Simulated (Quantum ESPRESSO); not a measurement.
# Carriers in AlGaN2 ([0001] superlattice of 3 + 3 bilayers, cell built by hand), part 5 of 7

How do electrons and holes move in AlGaN2 ([0001] superlattice of 3 + 3 bilayers, cell built by hand)? Find the band edges, their curvature and the transport coefficients against doping.

Quantum ESPRESSO 7.5; DFT PBEsol, scalar-relativistic, plane waves, GBRV ultrasoft pseudopotentials.

So far, gap on the ground-state mesh (eV): step 2 (a first look on a coarse mesh) 2.63; step 3 (relaxation) 2.57. The relaxed cell has a = 3.148, c = 15.273 Å (conventional setting).

The structure was built from a prototype and need not be the compound's stable phase.

## (6) Bands along a path

The levels are followed along a path through the zone.

A path through the symmetry points, for the eye.

Input file bands.in:

```
&control
  verbosity = 'high'
   calculation = 'bands'
   prefix = 'x'
   outdir = './tmp'
   pseudo_dir = './pseudo'
/
&system
  nbnd = 66
   ibrav = 0
   nat = 12
   ntyp = 3
   ecutwfc = 45.0
   ecutrho = 270.0
   occupations = 'fixed'
/
&electrons
  diago_full_acc = .true.
  diago_thr_init = 1.0d-9
   conv_thr = 1.0d-12
   mixing_beta = 0.7
   electron_maxstep = 100
/
ATOMIC_SPECIES
 Ga     69.7230  Ga.upf
 Al     26.9815  Al.upf
 N      14.0070  N.upf
CELL_PARAMETERS angstrom
     3.147658776    0.000000000    0.000000000
    -1.573829388    2.725952463    0.000000000
     0.000000000    0.000000000   15.273368011
ATOMIC_POSITIONS crystal
 Ga     0.333333333   0.666666667  -0.004385353
 Ga     0.666666667   0.333333333   0.166131537
 Ga     0.333333333   0.666666667   0.336929930
 Al     0.666666667   0.333333333   0.503253490
 Al     0.333333333   0.666666667   0.665886182
 Al     0.666666667   0.333333333   0.828293115
 N      0.333333333   0.666666667   0.123793206
 N      0.666666667   0.333333333   0.294358840
 N      0.333333333   0.666666667   0.465510708
 N      0.666666667   0.333333333   0.627535432
 N      0.333333333   0.666666667   0.790095267
 N      0.666666667   0.333333333   0.952597647
K_POINTS crystal
 75
   0.000000000  0.000000000  0.000000000 1
   0.062500000  0.000000000  0.000000000 1
   0.125000000  0.000000000  0.000000000 1
   0.187500000  0.000000000  0.000000000 1
   0.250000000  0.000000000  0.000000000 1
   0.312500000  0.000000000  0.000000000 1
   0.375000000  0.000000000  0.000000000 1
   0.437500000  0.000000000  0.000000000 1
      [... 67 more points cut here ...]
```

Command:

```sh
OMP_NUM_THREADS=1 mpirun -n 4 pw.x -nk 4 -in bands.in > bands.out
```

The log of the run:

```text
[banners, grids, parts of the stress and lines that vanish by symmetry left out]
[banner, memory and clock lines left out]
Program PWSCF v.7.5

     Atomic positions and unit cell read from directory:
     ./tmp/x.save/

     Message from routine setup:
     using ibrav=0 with symmetry is DISCOURAGED, use correct ibrav instead

     G-vector sticks info

     bravais-lattice index     =            0
     lattice parameter (alat)  =       5.9482  a.u.
     unit-cell volume          =     884.3768 (a.u.)^3
     number of atoms/cell      =           12
     number of atomic types    =            3
     number of electrons       =        96.00
     number of Kohn-Sham states=           66
     kinetic-energy cutoff     =      45.0000  Ry
     charge density cutoff     =     270.0000  Ry
     Exchange-correlation= SLA  PW   PSX  PSC
                           (   1   4  10   8   0   0   0)

     celldm(1)=   5.948213  celldm(2)=   0.000000  celldm(3)=   0.000000
     celldm(4)=   0.000000  celldm(5)=   0.000000  celldm(6)=   0.000000

     crystal axes: (cart. coord. in units of alat)
               a(1) = (   1.000000   0.000000   0.000000 )
               a(2) = (  -0.500000   0.866025   0.000000 )
               a(3) = (   0.000000   0.000000   4.852295 )

     reciprocal axes: (cart. coord. in units 2 pi/alat)
               b(1) = (  1.000000  0.577350 -0.000000 )
               b(2) = (  0.000000  1.154701  0.000000 )
               b(3) = (  0.000000 -0.000000  0.206088 )

     PseudoPot. # 1 for Ga read from file:
     ./pseudo/Ga.upf
     Pseudo is Ultrasoft + core correction, Zval = 19.0
     Using radial grid of  871 points,  6 beta functions with:
                l(1) =   0
                l(2) =   0
                l(3) =   1
                l(4) =   1
                l(5) =   2
                l(6) =   2
     Q(r) pseudized with  8 coefficients,  rinner =    1.250   1.250   1.250
                                                       1.250   1.250

     PseudoPot. # 2 for Al read from file:
     ./pseudo/Al.upf
     Pseudo is Ultrasoft + core correction, Zval =  3.0
     Using radial grid of  893 points,  3 beta functions with:
                l(1) =   0
                l(2) =   1
                l(3) =   2
     Q(r) pseudized with  8 coefficients,  rinner =    0.900   0.900   0.900
                                                       0.900   0.900

     PseudoPot. # 3 for N  read from file:
     ./pseudo/N.upf
     Pseudo is Ultrasoft + core correction, Zval =  5.0
     Using radial grid of  729 points,  4 beta functions with:
                l(1) =   0
                l(2) =   0
                l(3) =   1
                l(4) =   1
     Q(r) pseudized with  8 coefficients,  rinner =    0.900   0.900   0.900

     atomic species   valence    mass     pseudopotential
     Ga               19.00    69.72300     Ga( 1.00)
     Al                3.00    26.98150     Al( 1.00)
     N                 5.00    14.00700     N ( 1.00)

      6 Sym. Ops. (no inversion) found

   Cartesian axes

     site n.     atom                  positions (alat units)
         1        Ga     tau(   1) = (  -0.0000000   0.5773503  -0.0212790  )
         2        Ga     tau(   2) = (   0.5000000   0.2886751   0.8061192  )
         3        Ga     tau(   3) = (  -0.0000000   0.5773503   1.6348833  )
         4        Al     tau(   4) = (   0.5000000   0.2886751   2.4419342  )
         5        Al     tau(   5) = (  -0.0000000   0.5773503   3.2310760  )
         6        Al     tau(   6) = (   0.5000000   0.2886751   4.0191223  )
         7        N      tau(   7) = (  -0.0000000   0.5773503   0.6006811  )
         8        N      tau(   8) = (   0.5000000   0.2886751   1.4283158  )
         9        N      tau(   9) = (  -0.0000000   0.5773503   2.2587951  )
        10        N      tau(  10) = (   0.5000000   0.2886751   3.0449869  )
        11        N      tau(  11) = (  -0.0000000   0.5773503   3.8337751  )
        12        N      tau(  12) = (   0.5000000   0.2886751   4.6222845  )

   Crystallographic axes

     site n.     atom                  positions (cryst. coord.)
         1        Ga     tau(   1) = (  0.3333333  0.6666667 -0.0043854  )
         2        Ga     tau(   2) = (  0.6666667  0.3333333  0.1661315  )
         3        Ga     tau(   3) = (  0.3333333  0.6666667  0.3369299  )
         4        Al     tau(   4) = (  0.6666667  0.3333333  0.5032535  )
         5        Al     tau(   5) = (  0.3333333  0.6666667  0.6658862  )
         6        Al     tau(   6) = (  0.6666667  0.3333333  0.8282931  )
         7        N      tau(   7) = (  0.3333333  0.6666667  0.1237932  )
         8        N      tau(   8) = (  0.6666667  0.3333333  0.2943588  )
         9        N      tau(   9) = (  0.3333333  0.6666667  0.4655107  )
        10        N      tau(  10) = (  0.6666667  0.3333333  0.6275354  )
        11        N      tau(  11) = (  0.3333333  0.6666667  0.7900953  )
        12        N      tau(  12) = (  0.6666667  0.3333333  0.9525976  )

     number of k points=    75
                       cart. coord. in units 2pi/alat
        k(    1) = (   0.0000000   0.0000000   0.0000000), wk =   0.0266667
        k(    2) = (   0.0625000   0.0360844   0.0000000), wk =   0.0266667
        k(    3) = (   0.1250000   0.0721688   0.0000000), wk =   0.0266667
        [... further k-points left out ...]
        [...]

                       cryst. coord.
        k(    1) = (   0.0000000   0.0000000   0.0000000), wk =   0.0266667
        k(    2) = (   0.0625000   0.0000000   0.0000000), wk =   0.0266667
        k(    3) = (   0.1250000   0.0000000   0.0000000), wk =   0.0266667
        [... further k-points left out ...]
        [...]

     Dense  grid:    66247 G-vectors     FFT dimensions: (  32,  32, 160)

     Smooth grid:    36063 G-vectors     FFT dimensions: (  25,  25, 125)

     Dynamical RAM for                 wfc:       4.54 MB

     Dynamical RAM for     wfc (w. buffer):       4.54 MB

     Dynamical RAM for           str. fact:       3.03 MB

     Dynamical RAM for           local pot:       0.00 MB

     Dynamical RAM for          nlocal pot:       8.87 MB

     Dynamical RAM for                qrad:       3.96 MB

     Dynamical RAM for          rho,v,vnew:       6.78 MB

     Dynamical RAM for           G-vectors:       4.07 MB

     Dynamical RAM for          h,s,v(r/c):       0.80 MB

     Dynamical RAM for          <psi|beta>:       0.13 MB

     Dynamical RAM for                 psi:       9.08 MB

     Dynamical RAM for                hpsi:       9.08 MB

     Dynamical RAM for                spsi:       9.08 MB

     Dynamical RAM for      wfcinit/wfcrot:       9.18 MB

     Dynamical RAM for           addusdens:      49.28 MB

     The potential is recalculated from file :
     ./tmp/x.save/charge-density

     Starting wfcs are   72 randomized atomic wfcs

     Band Structure Calculation
     Davidson diagonalization with overlap

     Computing kpt #:     1  of    19 on this pool

     Computing kpt #:     2  of    19 on this pool

     Computing kpt #:     3  of    19 on this pool

     Computing kpt #:     4  of    19 on this pool

     Computing kpt #:     5  of    19 on this pool

     Computing kpt #:     6  of    19 on this pool

     Computing kpt #:     7  of    19 on this pool

     Computing kpt #:     8  of    19 on this pool

     Computing kpt #:     9  of    19 on this pool

     Computing kpt #:    10  of    19 on this pool

     Computing kpt #:    11  of    19 on this pool

     Computing kpt #:    12  of    19 on this pool

     Computing kpt #:    13  of    19 on this pool

     Computing kpt #:    14  of    19 on this pool

     Computing kpt #:    15  of    19 on this pool

     Computing kpt #:    16  of    19 on this pool

     Computing kpt #:    17  of    19 on this pool

     Computing kpt #:    18  of    19 on this pool

     Computing kpt #:    19  of    19 on this pool

     ethr =  1.00E-09,  avg # of iterations = 35.5

     End of band structure calculation

          k = 0.0000 0.0000 0.0000 (  4537 PWs)   bands (ev):

   -83.3167 -83.3111 -83.3111 -83.1932 -83.1867 -83.1867 -83.0835 -83.0804
   -83.0804  -6.7442  -6.3306  -6.2342  -5.8590  -5.4518  -4.6910  -4.2025
    -4.2025  -4.0785  -4.0785  -4.0081  -3.9551  -3.9551  -3.9109  -3.9109
    -3.7738  -3.7738  -3.6599  -3.6599  -3.6056  -2.8813   2.2826   3.9058
     4.0114   6.8649   6.8995   7.7811   7.7811   8.0511   8.0511   8.3097
     8.3097   8.5463   8.5463   8.8881   8.8881   8.9968   9.2349   9.2349
    11.8015  13.3192  13.5718  13.9714  14.6726  14.9808  17.9931  18.0039
    18.6688  18.9947  19.0881  19.3935  19.3935  19.4301  19.4301  19.5230
    19.5230  20.3036

          k = 0.0625 0.0361 0.0000 (  4519 PWs)   bands (ev):

   -83.3166 -83.3111 -83.3110 -83.1931 -83.1867 -83.1867 -83.0834 -83.0804
   -83.0803  -6.7023  -6.2942  -6.1931  -5.8383  -5.4217  -4.6630  -4.1954
    -4.1948  -4.0759  -4.0706  -4.0029  -3.9478  -3.9471  -3.9114  -3.9082
    -3.7853  -3.7741  -3.6699  -3.6599  -3.5696  -2.8519   2.3403   3.9354
     4.0421   6.7963   6.8273   7.5559   7.7185   7.8760   8.0025   8.1092
     8.2672   8.2950   8.4892   8.6815   8.8314   8.9290   8.9932   9.1911
[...]
19.6476  20.3246

     [... levels at further k-points left out ...]

     [... levels at further points cut ...]
          k = 0.3333 0.5774 0.0000 (  4440 PWs)   bands (ev):

[...]
-83.0809  -5.7552  -5.6366  -5.3439  -4.7831  -4.1227  -4.0169  -3.9760
    -3.9292  -3.9231  -3.8994  -3.8808  -3.8359  -3.8175  -3.7785  -3.7404
    -3.7154  -3.6972  -3.2645  -2.0983  -2.0277  -1.9715   3.1148   3.3137
     3.4148   3.8161   4.0393   4.3209   4.3619   4.4473   4.7385   5.5333
     5.5519   6.2032   6.2852   6.3689   7.3716   7.3923   7.5681   7.5841
    13.8878  15.2079  15.2732  15.8830  15.9589  16.4453  16.6453  16.8661
    16.9222  17.5192  18.0089  18.0834  18.3409  18.5968  18.8598  19.9926
    20.1217  20.1419

     XML data file, pseudopotentials, collected wavefunctions
```

Run time: 2.8 min. Hardware: 4 MPI ranks of Arm Neoverse N1, shared host; peak memory 0.11 GiB.

The electronic bands at the labelled points (eV, zero at the Fermi or highest occupied level of the dense run; v1 is the highest filled band, c1 the lowest empty one):

```
    point     v4     v3     v2     v1    c1    c2    c3    c4
        Γ  -0.35  -0.24   0.00   0.00  2.57  4.08  4.34  4.74
        M  -1.58  -1.57  -1.55  -1.06  4.09  4.14  4.96  5.07
        K  -1.86  -1.84  -1.67  -1.65  4.65  5.97  6.04  6.65
        Γ  -0.35  -0.24   0.00   0.00  2.57  4.08  4.34  4.74
        A  -0.34  -0.34   0.00   0.00  2.87  3.56  4.57  4.84
        L  -1.93  -1.77  -1.30  -1.13  4.30  4.45  4.54  4.98
        H  -2.50  -2.46  -1.43  -1.36  4.89  5.24  6.46  6.60
        A  -0.34  -0.34   0.00   0.00  2.87  3.56  4.57  4.84
jump to L  -1.93  -1.77  -1.30  -1.13  4.30  4.45  4.54  4.98
        M  -1.58  -1.57  -1.55  -1.06  4.09  4.14  4.96  5.07
jump to H  -2.50  -2.46  -1.43  -1.36  4.89  5.24  6.46  6.60
        K  -1.86  -1.84  -1.67  -1.65  4.65  5.97  6.04  6.65
```

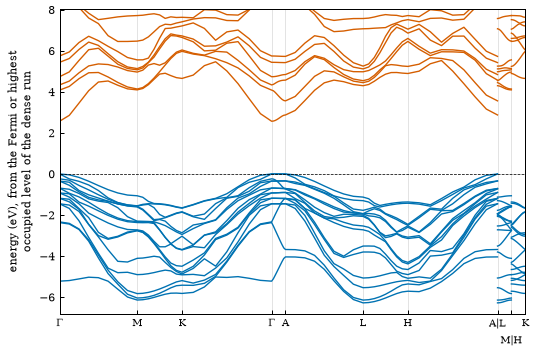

Electronic bands along the path; lines of filled and empty bands in two colours.

The path shows a direct gap of 2.57 eV (valence top at Γ, conduction bottom at Γ).

(Part 5 of 7 ends here.)

[Launcher and loader lines and one remark on files are left out of these logs.]

[Logs are printed without paths, hosts, clocks, repeated set-up lines and the standing remarks that a program may print on its own settings, such as how far it seeks lower states.]

[Hosts, paths, dates, database ids (printed as entryN), source tags and the programs' standing remarks are cut or masked in the printed files.]
